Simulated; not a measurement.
# States layer by layer in Ti₂CF₂ MXene bilayer

The density of states of Ti₂CF₂ MXene bilayer, projected onto the atoms of each layer (PBE-D3(BJ), 18 × 18 k-points in the plane). Symbols along the top name the layers, the dashed line is the Fermi level. The brightest or darkest 1 % of values share one colour.

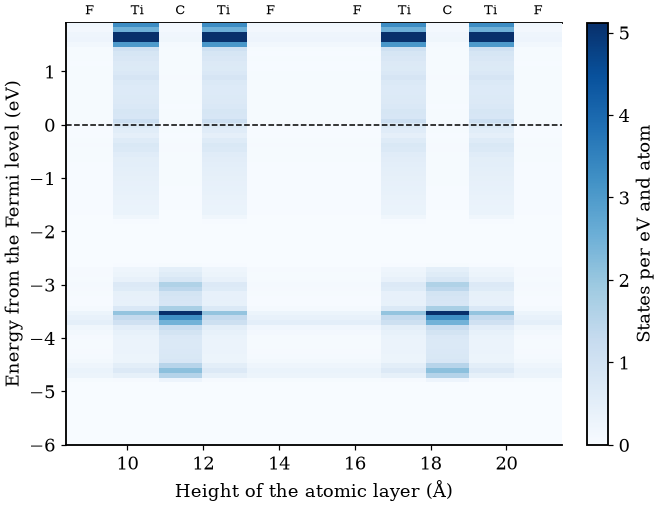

Within 1 eV of the Fermi level the Ti layers at 10.3, 12.5, 17.3 and 19.6 Å have the most states, 0.69 per eV and atom, and the F layers at 9.0, 13.8, 16.1 and 20.8 Å the fewest, 0.04. Only some of the empty bands were computed, so the map stops below the last of them and may lack states near its top. Whether such a sheet can be made isn't tested here.

Measured cost: 28 s on 4 threads of AMD EPYC 9R14 (Zen 4), shared host (SCF, bands and DOS, PBE-D3(BJ), Ti2CF2, 10 atoms, k-mesh 18×18×1, cutoff 420 eV).
